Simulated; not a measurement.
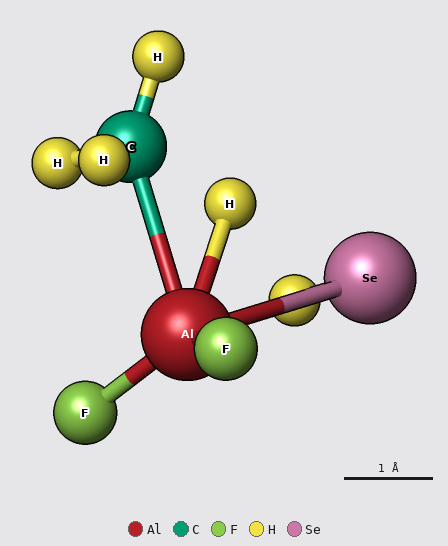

**Figure 1.** The starting structure (ball-and-stick view, seen at a tilt). Sticks mark near contacts. Bond lengths as drawn: Al–C 2.29 Å, Al–F 1.64 Å, Al–H 1.83 Å, Al–Se 2.81 Å, C–H 1.08 to 1.10 Å and H–Se 1.44 Å.

## CH₅AlF₂Se: geometry relaxation

CH₅AlF₂Se, computed with RKS PBE0-D4/def2-SVP.

The input holds or restrains some coordinates. It belongs to a series of runs on one base structure; here: pulled along the bonds that form and break, towards end B.

### What the program printed
```
The last accepted step is kept in [file] (removed where the run ends without a failure and the disk answers)
Engine: dft, aarch64-unknown-linux-gnu
Functional definition: PBE0
  parameter a = 0.25
  parameter kappa = 0.804
  parameter beta = 0.06672455060314922
  exchange = (1 - a)*pbe_x(kappa = kappa, mu = beta*pi^2/3) + a*exact_x
  correlation = pbe_c(beta = beta)
1210 factors; integrals over basis functions are off by at most 3.4e-4 eV
mean field evaluation 1: about -78463.4653 eV, gradient 5.8e1 eV
mean field evaluation 2: about -78457.7112 eV, gradient 8.2e1 eV
mean field evaluation 4: about -78469.8410 eV, gradient 2.3e0 eV
mean field evaluation 8: about -78469.8674 eV, gradient 3.1e-1 eV
mean field evaluation 16: about -78469.8676 eV, gradient 3.7e-5 eV
mean field -78469.86762151 eV, -2883.7144463039 hartree, gradient 3.7e-5 eV, S^2 0.000000; 0 other end points of the search recorded, 0 dependent functions left out
the calculation of the forces begins
reference -78469.86765240 eV, -2883.7144474390 hartree; 38, 38 occupied and 79, 79 virtual orbitals, 1210 factors
relax step   1: F+E_penalty+E_count = -78470.04386506 eV  Δ(F+E_penalty+E_count) = +0.000e0 eV  max|allowed force component| = 2.629e0 eV/Å  E_restraint = 28.18518600 eV  max|allowed force component, restraints' pulls added| = 2.840e1 eV/Å  Δτ_max = 0.0000 Å  (26 SCF iters, accepted)
  distance Al 0 - Se 5 = 2.8117 Å
  distance H 4 - C 1 = 1.3932 Å
  distance Al 0 - C 1 = 2.2921 Å
  distance H 4 - Se 5 = 1.9995 Å
these checks for a lower state are left out or cut short: starts, cluster_reference, orbital_swaps, neighbouring_geometries, increment
1210 factors; integrals over basis functions are off by at most 4.3e-4 eV
mean field -78470.31063650 eV, -2883.7307268043 hartree, gradient 9.4e-6 eV, S^2 0.000000; 0 other end points of the search recorded, 0 dependent functions left out
the calculation of the forces begins
reference -78470.31066736 eV, -2883.7307279386 hartree; 38, 38 occupied and 79, 79 virtual orbitals, 1210 factors
relax step   2: F+E_penalty+E_count = -78470.48342114 eV  Δ(F+E_penalty+E_count) = -4.396e-1 eV  max|allowed force component| = 4.792e0 eV/Å  E_restraint = 13.79012328 eV  max|allowed force component, restraints' pulls added| = 2.047e1 eV/Å  Δτ_max = 0.1997 Å  (33 SCF iters, accepted)
  distance Al 0 - Se 5 = 2.7291 Å
  distance H 4 - C 1 = 1.2539 Å
  distance Al 0 - C 1 = 2.5656 Å
  distance H 4 - Se 5 = 2.2739 Å
these checks for a lower state are left out or cut short: starts, cluster_reference, orbital_swaps, neighbouring_geometries, increment
1210 factors; integrals over basis functions are off by at most 6.0e-4 eV
mean field evaluation 32: about -78470.6565 eV, gradient 2.2e-5 eV
mean field -78470.65649924 eV, -2883.7434370258 hartree, gradient 2.2e-5 eV, S^2 0.000000; 0 other end points of the search recorded, 0 dependent functions left out
the calculation of the forces begins
reference -78470.65652989 eV, -2883.7434381520 hartree; 38, 38 occupied and 79, 79 virtual orbitals, 1210 factors
relax step   3: F+E_penalty+E_count = -78470.82918599 eV  Δ(F+E_penalty+E_count) = -3.458e-1 eV  max|allowed force component| = 4.814e0 eV/Å  E_restraint = 5.18892736 eV  max|allowed force component, restraints' pulls added| = 1.271e1 eV/Å  Δτ_max = 0.1996 Å  (29 SCF iters, accepted)
  distance Al 0 - Se 5 = 2.6149 Å
  distance H 4 - C 1 = 1.1418 Å
  distance Al 0 - C 1 = 2.8150 Å
  distance H 4 - Se 5 = 2.5070 Å
these checks for a lower state are left out or cut short: starts, cluster_reference, orbital_swaps, neighbouring_geometries, increment
1210 factors; integrals over basis functions are off by at most 7.8e-4 eV
mean field -78470.80262370 eV, -2883.7488070005 hartree, gradient 1.2e-5 eV, S^2 0.000000; 0 other end points of the search recorded, 0 dependent functions left out
the calculation of the forces begins
reference -78470.80265436 eV, -2883.7488081272 hartree; 38, 38 occupied and 79, 79 virtual orbitals, 1210 factors
relax step   4: F+E_penalty+E_count = -78470.97901959 eV  Δ(F+E_penalty+E_count) = -1.498e-1 eV  max|allowed force component| = 3.295e0 eV/Å  E_restraint = 0.94996026 eV  max|allowed force component, restraints' pulls added| = 4.935e0 eV/Å  Δτ_max = 0.1937 Å  (29 SCF iters, accepted)
  distance Al 0 - Se 5 = 2.4787 Å
  distance H 4 - C 1 = 1.0828 Å
  distance Al 0 - C 1 = 3.0569 Å
  distance H 4 - Se 5 = 2.6958 Å
these checks for a lower state are left out or cut short: starts, cluster_reference, orbital_swaps, neighbouring_geometries, increment
1210 factors; integrals over basis functions are off by at most 7.8e-4 eV
mean field -78470.90962400 eV, -2883.7527391890 hartree, gradient 8.0e-6 eV, S^2 0.000000; 0 other end points of the search recorded, 0 dependent functions left out
the calculation of the forces begins
reference -78470.90965538 eV, -2883.7527403423 hartree; 38, 38 occupied and 79, 79 virtual orbitals, 1210 factors
relax step   5: F+E_penalty+E_count = -78471.08420565 eV  Δ(F+E_penalty+E_count) = -1.052e-1 eV  max|allowed force component| = 4.563e0 eV/Å  E_restraint = 0.04344591 eV  max|allowed force component, restraints' pulls added| = 3.656e0 eV/Å  Δτ_max = 0.1943 Å  (30 SCF iters, accepted)
  distance Al 0 - Se 5 = 2.3833 Å
  distance H 4 - C 1 = 1.0728 Å
  distance Al 0 - C 1 = 3.2265 Å
  distance H 4 - Se 5 = 2.8269 Å
these checks for a lower state are left out or cut short: starts, cluster_reference, orbital_swaps, neighbouring_geometries, increment
1210 factors; integrals over basis functions are off by at most 8.1e-4 eV
mean field -78471.41620363 eV, -2883.7713556470 hartree, gradient 7.6e-6 eV, S^2 0.000000; 0 other end points of the search recorded, 0 dependent functions left out
the calculation of the forces begins
reference -78471.41623506 eV, -2883.7713568020 hartree; 38, 38 occupied and 79, 79 virtual orbitals, 1210 factors
relax step   6: F+E_penalty+E_count = -78471.58506074 eV  Δ(F+E_penalty+E_count) = -5.009e-1 eV  max|allowed force component| = 1.250e0 eV/Å  E_restraint = 0.05679234 eV  max|allowed force component, restraints' pulls added| = 1.612e0 eV/Å  Δτ_max = 0.1937 Å  (29 SCF iters, accepted)
  distance Al 0 - Se 5 = 2.3602 Å
  distance H 4 - C 1 = 1.0801 Å
  distance Al 0 - C 1 = 3.2643 Å
  distance H 4 - Se 5 = 2.8443 Å
these checks for a lower state are left out or cut short: starts, cluster_reference, orbital_swaps, neighbouring_geometries, increment
1210 factors; integrals over basis functions are off by at most 8.4e-4 eV
mean field -78471.49138298 eV, -2883.7741184374 hartree, gradient 1.5e-5 eV, S^2 0.000000; 0 other end points of the search recorded, 0 dependent functions left out
the calculation of the forces begins
reference -78471.49141466 eV, -2883.7741196016 hartree; 38, 38 occupied and 79, 79 virtual orbitals, 1210 factors
relax step   7: F+E_penalty+E_count = -78471.66007866 eV  Δ(F+E_penalty+E_count) = -7.502e-2 eV  max|allowed force component| = 1.023e0 eV/Å  E_restraint = 0.02451938 eV  max|allowed force component, restraints' pulls added| = 3.014e-1 eV/Å  Δτ_max = 0.2000 Å  (28 SCF iters, accepted)
  distance Al 0 - Se 5 = 2.3786 Å
  distance H 4 - C 1 = 1.0888 Å
  distance Al 0 - C 1 = 3.2610 Å
  distance H 4 - Se 5 = 2.8246 Å
these checks for a lower state are left out or cut short: starts, cluster_reference, orbital_swaps, neighbouring_geometries, increment
1210 factors; integrals over basis functions are off by at most 8.4e-4 eV
mean field evaluation 64: about -78471.4952 eV, gradient 1.1e-4 eV
mean field -78471.49519563 eV, -2883.7742585494 hartree, gradient 2.4e-5 eV, S^2 0.000000; 0 other end points of the search recorded, 0 dependent functions left out
the calculation of the forces begins
reference -78471.49522737 eV, -2883.7742597159 hartree; 38, 38 occupied and 79, 79 virtual orbitals, 1210 factors
relax step   8: F+E_penalty+E_count = -78471.66365262 eV  Δ(F+E_penalty+E_count) = -3.574e-3 eV  max|allowed force component| = 1.023e0 eV/Å  E_restraint = 0.02405255 eV  max|allowed force component, restraints' pulls added| = 5.207e-2 eV/Å  Δτ_max = 0.1361 Å  (29 SCF iters, accepted)
```

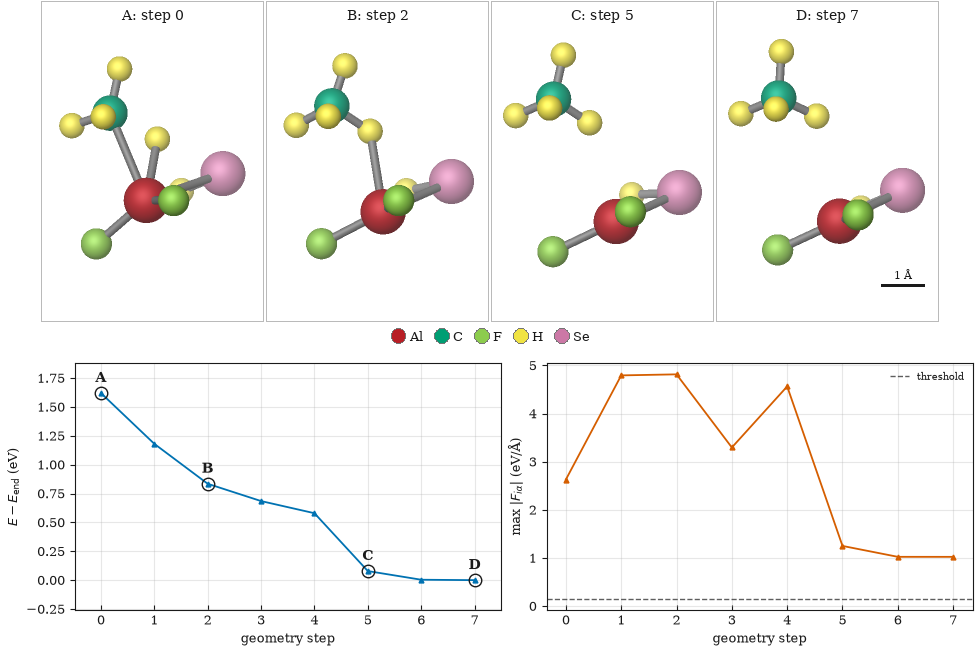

**Figure 2.** Frames of the restrained relaxation (ball-and-stick view, seen at a tilt) above the curves, on which the letters mark them (the first geometry is step 0 here and step 1 in the log).

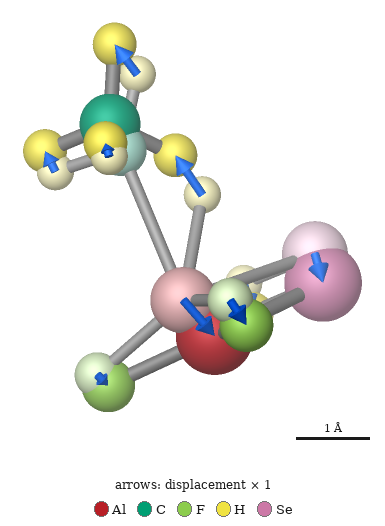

**Figure 3.** Start (faint) and end (solid) with the displacements as blue arrows, at true length (ball-and-stick view, seen at a tilt). The two geometries are laid on each other by the best rigid fit. The largest move after the best rigid fit is that of Al1, 0.68 Å. By element the largest moves are Al 0.68 Å, H 0.66 Å, Se 0.44 Å, F 0.42 Å, C 0.39 Å. Among the contacts that change: Al1–C2 2.292 → 3.263 Å, Al1–H5 1.827 → 2.666 Å, Al1–Se6 2.812 → 2.377 Å, C2–H5 1.393 → 1.089 Å. Bonds break: Al1–C2 (2.29 → 3.26 Å). Among the angles that change: F3–Al1–Se6 112.4° → 121.0°, F4–Al1–Se6 115.0° → 119.9°, F3–Al1–F4 123.9° → 119.1°. The energy falls by 1.620 eV in 7 geometry steps. Largest force component: 2.6 eV/Å at the start, 1 eV/Å at the end. (Atoms are counted from 1 in the order of the input.)

```
  distance Al 0 - Se 5 = 2.3765 Å
  distance H 4 - C 1 = 1.0890 Å
  distance Al 0 - C 1 = 3.2632 Å
  distance H 4 - Se 5 = 2.8187 Å
1210 factors; integrals over basis functions are off by at most 8.4e-4 eV
mean field -78471.49519563 eV, -2883.7742585494 hartree, gradient 2.4e-5 eV, S^2 0.000000; 1 other end points of the search recorded, 0 dependent functions left out
the calculation of the forces begins
reference -78471.49522737 eV, -2883.7742597159 hartree; 38, 38 occupied and 79, 79 virtual orbitals, 1210 factors
Total energy: -78471.66368436 eV, -2883.7804503963 hartree
Atom 0 at    -1.622592    -0.285509    -0.447358 Å, force     0.198605     0.044874     1.022599 eV/Å
Atom 1 at     1.513686     0.568415    -0.159400 Å, force     0.203510     0.065199    -0.420638 eV/Å
Atom 2 at    -1.102090    -1.579881    -1.335543 Å, force    -0.018330    -0.007685     0.026185 eV/Å
Atom 3 at    -2.170820     1.061703    -1.233173 Å, force    -0.003275    -0.004568     0.004816 eV/Å
Atom 4 at     0.736330     0.403526     0.585193 Å, force    -0.195005    -0.054347     0.295109 eV/Å
Atom 5 at    -1.623648    -0.352858     1.928221 Å, force    -0.256202     0.002323    -0.921486 eV/Å
Atom 6 at     2.296738     1.186869     0.297607 Å, force     0.016214     0.004157    -0.007461 eV/Å
Atom 7 at     1.933260    -0.393173    -0.482055 Å, force     0.005279     0.001374    -0.001365 eV/Å
Atom 8 at     1.105834     1.103869    -1.030544 Å, force     0.014193     0.000740    -0.001628 eV/Å
Atom 9 at    -1.066698    -1.712861     1.877053 Å, force     0.035011    -0.052068     0.003868 eV/Å
Dipole moment:     0.151863    -0.108710     0.198694 e Å
```

### Trajectory as extended XYZ (Å, eV, eV/Å), 8 frames, from step=1 to step=8
```
10
Properties=species:S:1:pos:R:3:forces:R:3 step=1 energy=-78470.04386
Al   -1.0318   -0.0585   -0.6967    0.3444  -0.2671   2.6290
C     1.1481    0.4483   -0.2018   -2.1175  -0.6848   0.3583
F    -0.9103   -1.5175   -1.4348    0.0949  -0.3362  -0.3045
F    -1.8059    1.2303   -1.3440   -0.1121   0.4370  -0.2313
H     0.1190    0.1889    0.7008    2.0835   0.5855  -0.8713
Se   -1.2296   -0.2851    2.0989   -0.7495   0.7476  -1.4704
H     1.8143    1.0274    0.4273   -0.0312   0.3475   0.4586
H     1.6339   -0.4804   -0.4914    0.1308  -0.3645  -0.1288
H     0.9277    1.0553   -1.0899    0.0869   0.2623  -0.3437
H    -0.6654   -1.6086    2.0316    0.2698  -0.7271  -0.0958
10
Properties=species:S:1:pos:R:3:forces:R:3 step=2 energy=-78470.48342
Al   -1.2078   -0.1121   -0.6200    0.1937  -0.4280   2.6230
C     1.2493    0.4708   -0.1670   -4.7923  -1.5739  -1.8654
F    -0.9108   -1.5189   -1.4377    0.0362   0.0847  -0.0553
F    -1.8092    1.2355   -1.3480   -0.0214   0.1814  -0.1140
H     0.2616    0.2351    0.5689    2.3854   0.5912  -1.1842
Se   -1.3292   -0.3106    2.0992   -0.6993   0.2733  -1.8168
H     1.8356    1.0437    0.4459    1.8842   1.6617   1.7911
H     1.6425   -0.4855   -0.4901    0.5095  -0.3263   0.0514
H     0.9336    1.0534   -1.0823    0.4024  -0.2264   0.6574
H    -0.6656   -1.6113    2.0310    0.1017  -0.2379  -0.0873
10
Properties=species:S:1:pos:R:3:forces:R:3 step=3 energy=-78470.82919
Al   -1.3819   -0.1660   -0.5385    0.5436  -0.3875   1.5863
C     1.3301    0.4879   -0.1618   -4.8141  -1.5141  -3.0777
F    -0.9105   -1.5116   -1.4320   -0.3133   0.6436   0.4532
F    -1.8064    1.2333   -1.3445    0.0066  -0.4342   0.3095
H     0.4031    0.2754    0.4699    0.9156   0.1978  -0.2507
Se   -1.4269   -0.3365    2.0705   -0.4499  -0.1048  -1.8588
H     1.8666    1.0671    0.4691    2.5476   1.9816   2.0244
H     1.6526   -0.4901   -0.4896    0.8945  -0.2889   0.0425
H     0.9399    1.0502   -1.0726    0.8027  -0.2793   0.8848
H    -0.6665   -1.6096    2.0295   -0.1335   0.1857  -0.1135
10
Properties=species:S:1:pos:R:3:forces:R:3 step=4 energy=-78470.97902
Al   -1.5497   -0.2217   -0.4593    1.2331  -0.1055   0.2258
C     1.4063    0.5065   -0.1822   -3.2946  -0.7644  -2.6337
F    -0.9261   -1.4925   -1.4098   -0.6931   0.8591   0.8403
F    -1.8098    1.2117   -1.3242   -0.1502  -0.9349   0.7360
H     0.5190    0.3070    0.4055   -0.7277  -0.1885   0.6722
Se   -1.5348   -0.3705    2.0149   -0.2224  -0.3163  -1.3788
H     1.9212    1.0983    0.4897    2.1430   1.2879   1.1630
H     1.6839   -0.4929   -0.4930    1.1011  -0.1564  -0.0239
H     0.9644    1.0530   -1.0660    0.9687  -0.1196   0.6039
H    -0.6745   -1.5987    2.0243   -0.3580   0.4384  -0.2049
10
Properties=species:S:1:pos:R:3:forces:R:3 step=5 energy=-78471.08421
Al   -1.6419   -0.2868   -0.4477   -0.2800   0.8164   4.5633
C     1.4687    0.5279   -0.1818   -1.6198  -0.2164  -1.6548
F    -1.0620   -1.4192   -1.3364    1.4533  -3.4731  -2.3022
F    -1.8927    1.0593   -1.2366   -0.8595   2.5976  -1.2308
H     0.6012    0.3279    0.4168   -0.9360  -0.2249   0.7562
Se   -1.6710   -0.4002    1.9327   -0.0568  -0.3037  -0.7686
H     2.0579    1.1323    0.4643    1.2827   0.5104   0.3468
H     1.8055   -0.4571   -0.5051    0.7700   0.0247   0.0464
H     1.0686    1.0812   -1.0654    0.5983  -0.0647   0.3942
H    -0.7345   -1.5650    1.9593   -0.3522   0.3339  -0.1505
10
Properties=species:S:1:pos:R:3:forces:R:3 step=6 energy=-78471.58506
Al   -1.6475   -0.2918   -0.4119    0.3450   0.1398  -0.1067
C     1.4992    0.5370   -0.1535   -0.6824  -0.0511  -1.2496
F    -1.1526   -1.5514   -1.4015   -0.1768   0.3403   0.5616
F    -2.0830    1.0837   -1.2629    0.0291  -0.4310   0.4688
H     0.6397    0.3255    0.4655   -0.5993  -0.1413   0.5404
Se   -1.6853   -0.3749    1.9466    0.0264  -0.2910  -0.8003
H     2.1543    1.1422    0.4528    0.6601   0.2292   0.1829
H     1.9053   -0.4211   -0.4932    0.3770   0.0483   0.0931
H     1.1448    1.1036   -1.0414    0.2744  -0.0717   0.3059
H    -0.7749   -1.5527    1.8995   -0.2536   0.2285   0.0040
10
Properties=species:S:1:pos:R:3:forces:R:3 step=7 energy=-78471.66008
Al   -1.6313   -0.2768   -0.4626    0.1768   0.0004   1.0231
C     1.5065    0.5529   -0.1465    0.0564   0.0773  -0.4728
F    -1.1288   -1.5734   -1.3595   -0.0042   0.0283   0.0398
F    -2.1661    1.0814   -1.2399   -0.0030  -0.0198   0.0098
H     0.7221    0.3855    0.5898   -0.2066  -0.0501   0.3212
Se   -1.6584   -0.3610    1.9143   -0.0567  -0.2556  -0.9302
H     2.2733    1.1864    0.3147    0.0580   0.0033  -0.0163
H     1.9309   -0.4087   -0.4594    0.0612  -0.0036  -0.0028
H     1.0926    1.0753   -1.0250    0.0672  -0.0087   0.0358
H    -0.9407   -1.6615    1.8741   -0.1491   0.2287  -0.0076
10
Properties=species:S:1:pos:R:3:forces:R:3 step=8 energy=-78471.66365
Al   -1.6226   -0.2855   -0.4474    0.1986   0.0449   1.0226
C     1.5137    0.5684   -0.1594    0.2035   0.0652  -0.4206
F    -1.1021   -1.5799   -1.3355   -0.0183  -0.0077   0.0262
F    -2.1708    1.0617   -1.2332   -0.0033  -0.0046   0.0048
H     0.7363    0.4035    0.5852   -0.1950  -0.0543   0.2951
Se   -1.6236   -0.3529    1.9282   -0.2562   0.0023  -0.9215
H     2.2967    1.1869    0.2976    0.0162   0.0042  -0.0075
H     1.9333   -0.3932   -0.4821    0.0053   0.0014  -0.0014
H     1.1058    1.1039   -1.0305    0.0142   0.0007  -0.0016
H    -1.0667   -1.7129    1.8771    0.0350  -0.0521   0.0039
```

This output came from the following input.

### Input
```yaml
crystal:
  periodic: [false, false, false]
  atoms:
    - { symbol: Al, position_ang: [-1.0318, -0.0585, -0.6967] }
    - { symbol: C, position_ang: [1.1481, 0.4483, -0.2018] }
    - { symbol: F, position_ang: [-0.9103, -1.5175, -1.4348] }
    - { symbol: F, position_ang: [-1.8059, 1.2303, -1.344] }
    - { symbol: H, position_ang: [0.119, 0.1889, 0.7008] }
    - { symbol: Se, position_ang: [-1.2296, -0.2851, 2.0989] }
    - { symbol: H, position_ang: [1.8143, 1.0274, 0.4273] }
    - { symbol: H, position_ang: [1.6339, -0.4804, -0.4914] }
    - { symbol: H, position_ang: [0.9277, 1.0553, -1.0899] }
    - { symbol: H, position_ang: [-0.6654, -1.6086, 2.0316] }
basis:
  gaussian: { orbitals: def2-SVP }
hamiltonian:
  xc: pbe0
  dispersion: d4
relax:
  f_tol: 0.15
  max_steps: 25
  restrain:
    - { distance: [0, 5], at: 2.41, k: 30.0 }
    - { distance: [4, 1], at: 1.07, k: 30.0 }
    - { distance: [0, 1], at: 3.27, k: 30.0 }
    - { distance: [4, 5], at: 2.81, k: 30.0 }
```

Launched with:
```bash
dft run input.yaml --threads 2 --pin off --max-ram 3072MiB --backend cpu --events-out ev --progress --plain --runs-dir out
```

### Key numbers

```tsv
quantity	value
outcome	converged under the restraints of the input
total energy	−78471.6637 eV
mean-field energy	−78471.4952 eV
largest force (length of the vector) at the end, held atoms and coordinates included	1.043 eV/Å
hardware	2 threads of Arm Neoverse V1, 24 GiB of memory available, shared host
wall time	35 s (CPU time 68 s)
peak memory	0.29 GiB
```
